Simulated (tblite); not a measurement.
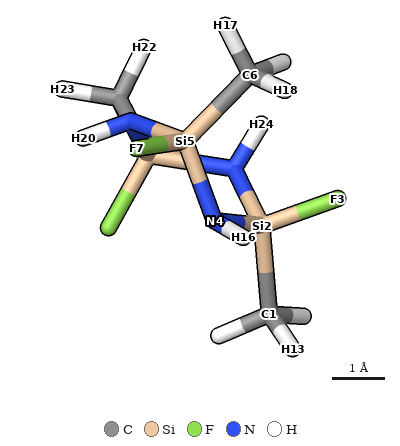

Fig. 1: The starting structure (stick view, seen at a tilt; atoms are numbered from 1 in the order of the input). Bond lengths as drawn: C–H 1.09 to 1.10 Å, C–Si 1.83 to 1.84 Å, F–Si 1.60 to 1.61 Å, H–N 1.01 Å and N–Si 1.66 to 1.67 Å.

# Run report: C₃H₁₂F₃N₃Si₃, geometry relaxation

- system: C₃H₁₂F₃N₃Si₃, SMILES C[Si@]1(F)N[Si@](C)(F)N[Si@@](C)(F)N1
- method: GFN2-xTB geometry optimisation, gas phase (tblite 0.8.0)

### Input
```
{"job": {"xc": "GFN2-xTB", "basis": "xTB", "kind": "relax"}, "charge": 0, "multiplicity": 1}
C     -1.731400    -2.281200    -1.434800
Si    -1.243700    -0.923000    -0.306000
F     -2.242000    -0.912200     0.946000
N     -1.364500     0.587400    -1.002500
Si    -0.458700     1.732000    -0.210200
C     -0.953800     2.137000     1.502200
F     -0.620900     3.070100    -1.090800
N      1.146800     1.301000    -0.381700
Si     1.465900    -0.339000    -0.461800
C      3.127500    -0.715500     0.224300
F      1.447400    -0.782100    -1.996600
N      0.267400    -1.145000     0.373200
H     -2.770500    -2.137200    -1.780800
H     -1.087400    -2.330600    -2.317100
H     -1.701200    -3.244800    -0.936300
H     -2.337600     0.866800    -1.019300
H     -0.377000     2.994200     1.889000
H     -2.009900     2.400600     1.562900
H     -0.784100     1.309300     2.203000
H      1.473500     1.717200    -1.244000
H      3.348600    -1.778300     0.162100
H      3.211000    -0.418000     1.272800
H      3.921000    -0.177400    -0.319500
H      0.262200    -0.911700     1.354000
```

The first line tells a small driver script what to run in tblite; the rest is the geometry in Å.

Launch command:
```bash
OMP_NUM_THREADS=1 python <driver script> task.json out
```

### What the program printed
```
step      E/eV     max force
  0   -1115.33215    2.615
  1   -1115.68191    1.500
  2   -1115.83119    0.765
  3   -1115.91134    0.622
  4   -1115.98635    0.675
  5   -1116.05040    0.587
  6   -1116.11552    0.488
  7   -1116.17317    0.413
  8   -1116.21183    0.342
  9   -1116.23047    0.254
 10   -1116.24396    0.245
 11   -1116.26060    0.230
 12   -1116.27635    0.301
 13   -1116.28748    0.271
 14   -1116.29564    0.200
 15   -1116.30462    0.215
 16   -1116.31462    0.190
 17   -1116.32261    0.192
 18   -1116.32648    0.174
 19   -1116.32936    0.176
 20   -1116.33242    0.157
 21   -1116.34091    0.203
 22   -1116.34465    0.182
 23   -1116.34816    0.119
 24   -1116.35129    0.134
 25   -1116.35710    0.192
 26   -1116.36499    0.289
 27   -1116.37367    0.285
 28   -1116.37873    0.220
 29   -1116.37827    0.392
 30   -1116.38439    0.143
 31   -1116.38704    0.121
 32   -1116.39241    0.190
 33   -1116.39487    0.118
 34   -1116.39730    0.098
 35   -1116.39897    0.110
 36   -1116.40071    0.085
 37   -1116.40234    0.187
 38   -1116.40376    0.074
 39   -1116.40472    0.055
 40   -1116.40515    0.046
 41   -1116.40594    0.056
 42   -1116.40682    0.065
 43   -1116.40780    0.079
 44   -1116.40873    0.099
 45   -1116.40958    0.083
 46   -1116.41037    0.071
 47   -1116.41130    0.073
 48   -1116.41249    0.078
 49   -1116.41379    0.102
 50   -1116.41486    0.095
 51   -1116.41562    0.077
 52   -1116.41640    0.062
 53   -1116.41754    0.071
 54   -1116.41889    0.083
 55   -1116.41994    0.066
 56   -1116.42054    0.041
 57   -1116.42098    0.050
 58   -1116.42154    0.061
 59   -1116.42218    0.056
 60   -1116.42272    0.047
 61   -1116.42315    0.081
 62   -1116.42367    0.074
 63   -1116.42461    0.091
 64   -1116.42586    0.086
 65   -1116.42667    0.062
 66   -1116.42720    0.056
 67   -1116.42768    0.058
 68   -1116.42835    0.054
 69   -1116.42908    0.052
 70   -1116.42965    0.037
 71   -1116.42965    0.037
 72   -1116.42981    0.035
 73   -1116.43013    0.033
 74   -1116.43032    0.037
 75   -1116.43067    0.036
 76   -1116.43089    0.032
 77   -1116.43108    0.028
 78   -1116.43124    0.028
 79   -1116.43141    0.029
 80   -1116.43157    0.029
 81   -1116.43173    0.027
 82   -1116.43186    0.028
 83   -1116.43198    0.022
 84   -1116.43210    0.022
 85   -1116.43224    0.025
 86   -1116.43237    0.031
 87   -1116.43248    0.023
 88   -1116.43258    0.022
 89   -1116.43269    0.022
 90   -1116.43283    0.031
 91   -1116.43297    0.031
 92   -1116.43305    0.018
 93   -1116.43309    0.014
 94   -1116.43313    0.017
 95   -1116.43319    0.021
 96   -1116.43325    0.021
 97   -1116.43330    0.016
 98   -1116.43333    0.017
 99   -1116.43337    0.017
100   -1116.43343    0.020
101   -1116.43347    0.015
102   -1116.43350    0.013
103   -1116.43352    0.012
104   -1116.43356    0.018
105   -1116.43362    0.023
106   -1116.43368    0.019
107   -1116.43372    0.013
108   -1116.43375    0.010
109   -1116.43377    0.012
110   -1116.43381    0.016
111   -1116.43385    0.017
112   -1116.43389    0.014
113   -1116.43392    0.013
114   -1116.43395    0.014
115   -1116.43398    0.021
116   -1116.43404    0.028
117   -1116.43409    0.029
118   -1116.43414    0.020
119   -1116.43418    0.014
120   -1116.43423    0.022
121   -1116.43428    0.018
122   -1116.43433    0.034
123   -1116.43437    0.013
124   -1116.43441    0.012
125   -1116.43445    0.012
126   -1116.43447    0.014
127   -1116.43450    0.010
128   -1116.43452    0.009
129   -1116.43455    0.010
130   -1116.43459    0.014
131   -1116.43463    0.020
132   -1116.43467    0.020
133   -1116.43472    0.017
134   -1116.43478    0.017
135   -1116.43484    0.020
136   -1116.43491    0.022
137   -1116.43496    0.015
138   -1116.43499    0.012
139   -1116.43503    0.013
140   -1116.43508    0.021
141   -1116.43512    0.024
142   -1116.43517    0.023
143   -1116.43521    0.014
144   -1116.43525    0.013
145   -1116.43528    0.016
146   -1116.43532    0.010
147   -1116.43534    0.009
148   -1116.43536    0.009
149   -1116.43537    0.010
150   -1116.43539    0.009
151   -1116.43541    0.010
152   -1116.43542    0.008
153   -1116.43543    0.006
154   -1116.43544    0.006
155   -1116.43544    0.006
156   -1116.43545    0.007
157   -1116.43546    0.008
158   -1116.43547    0.009
159   -1116.43548    0.006
160   -1116.43549    0.005
161   -1116.43549    0.004
162   -1116.43549    0.004
163   -1116.43550    0.003
```

### Trajectory as extended XYZ (Å, eV, eV/Å), 9 of the 12 frames kept, from step=0 to step=163
```
24
Properties=species:S:1:pos:R:3:forces:R:3 step=0 energy=-1115.33215
C    -1.7314   -2.2812   -1.4348   -0.7050  -0.8010  -1.1810
Si   -1.2437   -0.9230   -0.3060   -1.0290  -1.5940   0.0360
F    -2.2420   -0.9122    0.9460   -0.5920  -0.0540   0.8550
N    -1.3645    0.5874   -1.0025   -2.1530   0.4720  -1.4080
Si   -0.4587    1.7320   -0.2102   -0.1130   2.2640   0.0790
C    -0.9538    2.1370    1.5022   -0.0020   0.4800   1.9130
F    -0.6209    3.0701   -1.0908   -0.1010   0.4170  -0.3040
N     1.1468    1.3010   -0.3817    1.3760   1.4080  -0.7790
Si    1.4659   -0.3390   -0.4618    1.6900  -0.7480  -0.4620
C     3.1275   -0.7155    0.2243    1.4500  -0.0100   0.4610
F     1.4474   -0.7821   -1.9966   -0.1240  -0.3190  -0.6160
N     0.2674   -1.1450    0.3732    0.1130  -1.1120   1.7110
H    -2.7705   -2.1372   -1.7808    0.5440  -0.0880   0.0990
H    -1.0874   -2.3306   -2.3171   -0.2120  -0.0550   0.2210
H    -1.7012   -3.2448   -0.9363    0.0690   0.0660  -0.0190
H    -2.3376    0.8668   -1.0193   -0.0360   0.0260  -0.5330
H    -0.3770    2.9942    1.8890   -0.3150  -0.3410  -0.1530
H    -2.0099    2.4006    1.5629    0.1470  -0.0250  -0.0040
H    -0.7841    1.3093    2.2030   -0.1180   0.2440  -0.2100
H     1.4735    1.7172   -1.2440    0.3550   0.3640   0.1840
H     3.3486   -1.7783    0.1621    0.0020   0.1530   0.0090
H     3.2110   -0.4180    1.2728    0.0220  -0.1190  -0.2660
H     3.9210   -0.1774   -0.3195   -0.4330  -0.3040   0.2410
H     0.2622   -0.9117    1.3540    0.1670  -0.3230   0.1250
24
Properties=species:S:1:pos:R:3:forces:R:3 step=14 energy=-1116.29564
C    -1.7938   -2.3411   -1.4798    0.0050   0.0780   0.0570
Si   -1.3679   -0.9650   -0.2595   -0.0030   0.0070   0.0350
F    -2.3011   -1.0797    1.0763    0.0200  -0.1030  -0.0110
N    -1.5650    0.6463   -0.8423   -0.0420  -0.0020  -0.0080
Si   -0.4998    1.8732   -0.2500    0.0270  -0.0100  -0.1500
C    -0.9265    2.2328    1.5595    0.0750  -0.0370  -0.1500
F    -0.6953    3.1944   -1.1638   -0.0710   0.0250  -0.0450
N     1.1139    1.3454   -0.5826    0.0980   0.0140   0.0880
Si    1.5322   -0.3252   -0.4562   -0.0360  -0.0640   0.0170
C     3.2330   -0.7265    0.2626   -0.0600   0.0320  -0.0320
F     1.4513   -0.9435   -1.9567    0.0960  -0.0270   0.0060
N     0.2355   -1.0874    0.3755   -0.0140  -0.1330   0.0340
H    -2.8055   -2.2347   -1.8630    0.0920   0.0110  -0.0170
H    -1.0984   -2.3403   -2.3144   -0.0930  -0.0050   0.0460
H    -1.7303   -3.3093   -0.9895    0.0150   0.0860  -0.0230
H    -2.4358    0.9105   -1.2695    0.0560  -0.0010  -0.0370
H    -0.3759    3.0576    2.0051   -0.0520  -0.0890  -0.0610
H    -1.9920    2.4552    1.6113    0.1490   0.0160   0.1320
H    -0.7436    1.3309    2.1386   -0.0570   0.1420   0.0790
H     1.6788    1.9144   -1.1914   -0.0660   0.0810   0.0730
H     3.4336   -1.7916    0.1872   -0.0670   0.0770  -0.0050
H     3.3206   -0.4447    1.3072   -0.0100   0.0130  -0.0810
H     4.0113   -0.2115   -0.2922   -0.0540   0.0030   0.0450
H     0.3091   -1.1403    1.3757   -0.0080  -0.1120   0.0070
24
Properties=species:S:1:pos:R:3:forces:R:3 step=44 energy=-1116.40873
C    -1.8554   -2.3154   -1.5115    0.0080   0.0220  -0.0070
Si   -1.4119   -1.0383   -0.1951    0.0030  -0.0430   0.0010
F    -2.2946   -1.2808    1.1491    0.0320  -0.0130   0.0000
N    -1.6821    0.5830   -0.7068    0.0570  -0.0550   0.0590
Si   -0.5907    1.8366   -0.2561   -0.0220   0.0240   0.0140
C    -0.8202    2.3689    1.5406    0.0110   0.0150   0.0150
F    -0.8792    3.0497   -1.2913    0.0070   0.0290  -0.0040
N     1.0366    1.3252   -0.5376   -0.0360  -0.0320   0.0100
Si    1.4933   -0.3305   -0.4380   -0.0160  -0.0390  -0.0170
C     3.1909   -0.6485    0.3038    0.0130   0.0060   0.0200
F     1.5049   -0.9136   -1.9582    0.0320  -0.0010  -0.0440
N     0.2180   -1.1596    0.3599   -0.0290   0.0340  -0.0340
H    -2.8490   -2.1620   -1.9205    0.0060   0.0110   0.0250
H    -1.1423   -2.2637   -2.3278   -0.0190  -0.0320  -0.0190
H    -1.8196   -3.3204   -1.1022   -0.0050   0.0360   0.0040
H    -2.2642    0.7347   -1.5106   -0.0240   0.0240  -0.0170
H    -0.1332    3.1656    1.8104   -0.0030   0.0040   0.0040
H    -1.8274    2.7195    1.7397   -0.0040  -0.0110  -0.0330
H    -0.6272    1.5251    2.1955   -0.0250   0.0190   0.0130
H     1.6956    2.0025   -0.8775    0.0220   0.0030  -0.0270
H     3.4329   -1.7041    0.2682   -0.0220  -0.0140   0.0070
H     3.2507   -0.3223    1.3342    0.0250   0.0050   0.0310
H     3.9541   -0.1238   -0.2582   -0.0010   0.0270  -0.0060
H     0.4084   -1.7079    1.1777   -0.0070  -0.0210   0.0060
24
Properties=species:S:1:pos:R:3:forces:R:3 step=59 energy=-1116.42218
C    -1.9029   -2.3158   -1.5327   -0.0110  -0.0070  -0.0010
Si   -1.3874   -1.0776   -0.2073   -0.0320   0.0280  -0.0270
F    -2.2173   -1.3729    1.1584   -0.0280   0.0060   0.0270
N    -1.6675    0.5586   -0.6611   -0.0170   0.0230  -0.0140
Si   -0.5803    1.8222   -0.2185    0.0020  -0.0200  -0.0190
C    -0.8263    2.4288    1.5521   -0.0240  -0.0100  -0.0150
F    -0.8745    3.0399   -1.2490   -0.0070  -0.0050  -0.0310
N     1.0325    1.2970   -0.5451    0.0260   0.0070   0.0090
Si    1.5175   -0.3521   -0.4610    0.0380   0.0090  -0.0030
C     3.1983   -0.6275    0.3349    0.0100   0.0020   0.0140
F     1.5983   -0.9082   -1.9899    0.0080   0.0080  -0.0150
N     0.2505   -1.2151    0.3075    0.0020  -0.0020  -0.0090
H    -2.9044   -2.1187   -1.9012    0.0020  -0.0050  -0.0010
H    -1.2203   -2.2922   -2.3758   -0.0140   0.0020   0.0050
H    -1.8948   -3.3225   -1.1265   -0.0080   0.0110  -0.0140
H    -2.2528    0.7317   -1.4607   -0.0120  -0.0190   0.0510
H    -0.1350    3.2279    1.8013    0.0200  -0.0130  -0.0010
H    -1.8322    2.8137    1.6834   -0.0200   0.0000   0.0190
H    -0.6847    1.6226    2.2636    0.0010   0.0020  -0.0070
H     1.6767    1.9691   -0.9247   -0.0040  -0.0030   0.0040
H     3.4557   -1.6810    0.3262    0.0130   0.0300   0.0110
H     3.2220   -0.2785    1.3603    0.0260  -0.0180   0.0030
H     3.9650   -0.0956   -0.2171    0.0030  -0.0190   0.0130
H     0.4520   -1.8339    1.0709    0.0270  -0.0090   0.0000
24
Properties=species:S:1:pos:R:3:forces:R:3 step=88 energy=-1116.43258
C    -1.9589   -2.3103   -1.5415   -0.0030   0.0050   0.0120
Si   -1.3704   -1.1062   -0.2120    0.0040  -0.0060  -0.0030
F    -2.1606   -1.4204    1.1766   -0.0070   0.0000  -0.0150
N    -1.6538    0.5332   -0.6410   -0.0110  -0.0070   0.0050
Si   -0.5759    1.8109   -0.2268   -0.0070   0.0010  -0.0210
C    -0.8332    2.4575    1.5280    0.0030  -0.0030   0.0000
F    -0.8814    2.9948   -1.2934   -0.0040   0.0130  -0.0170
N     1.0448    1.2967   -0.5273    0.0010  -0.0020   0.0010
Si    1.5560   -0.3450   -0.4639    0.0100  -0.0020   0.0050
C     3.2182   -0.6102    0.3806    0.0050  -0.0040   0.0060
F     1.7016   -0.8651   -2.0016    0.0110   0.0070  -0.0010
N     0.2833   -1.2471    0.2532    0.0030  -0.0010  -0.0100
H    -2.9660   -2.0780   -1.8735    0.0050   0.0010   0.0060
H    -1.3059   -2.2878   -2.4079   -0.0100  -0.0050   0.0160
H    -1.9695   -3.3248   -1.1561    0.0090   0.0040  -0.0090
H    -2.3567    0.7278   -1.3318   -0.0070   0.0040   0.0080
H    -0.1170    3.2351    1.7750    0.0040   0.0000   0.0140
H    -1.8279    2.8756    1.6454   -0.0010   0.0000  -0.0040
H    -0.7248    1.6556    2.2501    0.0030   0.0000   0.0130
H     1.6745    1.9737   -0.9227    0.0050  -0.0060   0.0020
H     3.4801   -1.6622    0.3851    0.0060  -0.0030  -0.0050
H     3.2227   -0.2598    1.4058   -0.0150   0.0050   0.0030
H     3.9998   -0.0819   -0.1536   -0.0040  -0.0030  -0.0040
H     0.5093   -1.9424    0.9415    0.0000   0.0010  -0.0010
24
Properties=species:S:1:pos:R:3:forces:R:3 step=103 energy=-1116.43352
C    -1.9615   -2.3128   -1.5385   -0.0090  -0.0050  -0.0020
Si   -1.3683   -1.1057   -0.2156   -0.0060   0.0040  -0.0100
F    -2.1622   -1.4204    1.1709    0.0060  -0.0020   0.0000
N    -1.6516    0.5335   -0.6438   -0.0020   0.0100  -0.0030
Si   -0.5742    1.8144   -0.2383    0.0030   0.0040   0.0020
C    -0.8276    2.4551    1.5210   -0.0030  -0.0030  -0.0010
F    -0.8842    2.9957   -1.3071    0.0010   0.0000   0.0030
N     1.0457    1.2972   -0.5371   -0.0010   0.0050   0.0030
Si    1.5610   -0.3430   -0.4705    0.0020   0.0060   0.0040
C     3.2161   -0.6102    0.3878   -0.0010   0.0020   0.0020
F     1.7230   -0.8557   -2.0084    0.0010  -0.0060   0.0010
N     0.2868   -1.2468    0.2418   -0.0010  -0.0050  -0.0050
H    -2.9729   -2.0847   -1.8591   -0.0050   0.0000  -0.0060
H    -1.3179   -2.2883   -2.4114   -0.0050   0.0020   0.0040
H    -1.9637   -3.3274   -1.1540    0.0080  -0.0030   0.0010
H    -2.3901    0.7357   -1.2944    0.0050  -0.0010   0.0070
H    -0.1099    3.2272    1.7808    0.0050  -0.0040  -0.0090
H    -1.8212    2.8756    1.6396   -0.0030   0.0050  -0.0010
H    -0.7252    1.6461    2.2364    0.0010   0.0020   0.0070
H     1.6847    1.9785   -0.9094   -0.0040  -0.0040  -0.0030
H     3.4798   -1.6620    0.3905    0.0030   0.0070  -0.0020
H     3.2085   -0.2629    1.4142   -0.0020   0.0010  -0.0010
H     4.0009   -0.0784   -0.1384   -0.0010  -0.0040   0.0060
H     0.5122   -1.9409    0.9312    0.0080  -0.0070   0.0040
24
Properties=species:S:1:pos:R:3:forces:R:3 step=118 energy=-1116.43414
C    -1.9712   -2.3191   -1.5419    0.0000   0.0050   0.0030
Si   -1.3691   -1.1081   -0.2266    0.0090  -0.0010   0.0040
F    -2.1511   -1.4260    1.1668    0.0000   0.0020  -0.0050
N    -1.6498    0.5337   -0.6474   -0.0010  -0.0050   0.0000
Si   -0.5721    1.8136   -0.2379   -0.0090  -0.0030   0.0060
C    -0.8219    2.4603    1.5201    0.0000   0.0020   0.0020
F    -0.8807    2.9983   -1.3035    0.0010  -0.0050   0.0000
N     1.0473    1.2945   -0.5352   -0.0080   0.0020  -0.0090
Si    1.5663   -0.3452   -0.4748   -0.0070   0.0040   0.0010
C     3.2144   -0.6046    0.3999   -0.0050  -0.0020  -0.0030
F     1.7462   -0.8528   -2.0126    0.0010   0.0070   0.0080
N     0.2892   -1.2611    0.2167    0.0020   0.0040   0.0090
H    -2.9897   -2.1036   -1.8481   -0.0020  -0.0030   0.0000
H    -1.3401   -2.2872   -2.4235   -0.0060  -0.0010  -0.0020
H    -1.9534   -3.3330   -1.1554   -0.0030   0.0000  -0.0080
H    -2.4144    0.7448   -1.2645    0.0170   0.0020   0.0100
H    -0.0947    3.2249    1.7761    0.0020  -0.0020  -0.0040
H    -1.8103    2.8941    1.6363    0.0020   0.0000  -0.0030
H    -0.7294    1.6546    2.2409    0.0000   0.0000  -0.0030
H     1.6798    1.9740   -0.9217    0.0030  -0.0040  -0.0030
H     3.4856   -1.6543    0.3982    0.0070  -0.0010   0.0020
H     3.1943   -0.2637    1.4283   -0.0050   0.0000  -0.0030
H     4.0008   -0.0643   -0.1149    0.0010  -0.0010   0.0040
H     0.5124   -1.9499    0.9126    0.0010  -0.0010  -0.0050
24
Properties=species:S:1:pos:R:3:forces:R:3 step=148 energy=-1116.43536
C    -1.9939   -2.3152   -1.5512    0.0010   0.0000  -0.0010
Si   -1.3631   -1.1247   -0.2293   -0.0060  -0.0010  -0.0040
F    -2.1300   -1.4704    1.1660    0.0010   0.0070   0.0000
N    -1.6539    0.5217   -0.6233    0.0040  -0.0010   0.0040
Si   -0.5730    1.8065   -0.2390    0.0010  -0.0020  -0.0020
C    -0.7995    2.4783    1.5127    0.0000  -0.0030  -0.0060
F    -0.8985    2.9781   -1.3145    0.0000   0.0010   0.0030
N     1.0419    1.2884   -0.5584   -0.0020  -0.0030  -0.0020
Si    1.5778   -0.3445   -0.4768    0.0000  -0.0010   0.0000
C     3.2067   -0.5885    0.4385    0.0000   0.0010   0.0020
F     1.8046   -0.8479   -2.0097   -0.0010  -0.0020  -0.0030
N     0.2999   -1.2734    0.1967   -0.0050   0.0030  -0.0040
H    -3.0323   -2.1189   -1.7988    0.0030   0.0000   0.0020
H    -1.4113   -2.2424   -2.4632    0.0010   0.0030   0.0020
H    -1.9316   -3.3393   -1.1974    0.0000   0.0010  -0.0030
H    -2.4430    0.7392   -1.2058    0.0000  -0.0040   0.0010
H    -0.0450    3.2185    1.7612   -0.0020  -0.0040  -0.0010
H    -1.7716    2.9491    1.6219    0.0030  -0.0010   0.0050
H    -0.7368    1.6766    2.2410    0.0000   0.0050   0.0010
H     1.6601    1.9613   -0.9786   -0.0010  -0.0070   0.0020
H     3.5038   -1.6313    0.4204   -0.0030   0.0010   0.0010
H     3.1462   -0.2738    1.4736    0.0010  -0.0010   0.0030
H     3.9967   -0.0179   -0.0369   -0.0030   0.0030  -0.0010
H     0.5338   -2.0097    0.8389    0.0070   0.0050   0.0000
24
Properties=species:S:1:pos:R:3:forces:R:3 step=163 energy=-1116.43550
C    -1.9957   -2.3127   -1.5528    0.0000   0.0000  -0.0010
Si   -1.3635   -1.1276   -0.2271    0.0000   0.0000  -0.0010
F    -2.1267   -1.4698    1.1708    0.0000  -0.0030   0.0000
N    -1.6565    0.5189   -0.6190   -0.0020   0.0010  -0.0020
Si   -0.5745    1.8039   -0.2405    0.0000   0.0010   0.0010
C    -0.7945    2.4787    1.5108    0.0000   0.0010   0.0010
F    -0.9017    2.9758   -1.3149   -0.0020   0.0000   0.0000
N     1.0384    1.2841   -0.5664    0.0000  -0.0010  -0.0010
Si    1.5784   -0.3468   -0.4790    0.0010  -0.0010   0.0000
C     3.2035   -0.5848    0.4448    0.0000   0.0010   0.0010
F     1.8140   -0.8526   -2.0098   -0.0020  -0.0010   0.0000
N     0.3009   -1.2776    0.1923    0.0000   0.0010   0.0010
H    -3.0366   -2.1196   -1.7925    0.0020  -0.0020   0.0000
H    -1.4184   -2.2275   -2.4672   -0.0020  -0.0010   0.0000
H    -1.9256   -3.3399   -1.2095    0.0010   0.0030   0.0000
H    -2.4487    0.7347   -1.1979    0.0010   0.0020   0.0010
H    -0.0359    3.2157    1.7562    0.0010   0.0000  -0.0010
H    -1.7638    2.9548    1.6218    0.0010  -0.0010   0.0010
H    -0.7341    1.6790    2.2414    0.0010  -0.0010  -0.0020
H     1.6565    1.9569   -0.9864    0.0010  -0.0020  -0.0010
H     3.5063   -1.6259    0.4239    0.0010   0.0020   0.0000
H     3.1359   -0.2752    1.4812   -0.0010   0.0000  -0.0010
H     3.9924   -0.0075   -0.0241   -0.0010   0.0000   0.0010
H     0.5382   -2.0151    0.8319   -0.0010   0.0020   0.0020
```

### Summary

- outcome: converged
- total energy: −1116.4355 eV
- hardware: 1 CPU thread, shared host
- wall time: 1.9 s
- peak memory: 0.22 GiB

Hardware: one thread of Arm Neoverse V2. The machine was shared with other jobs.
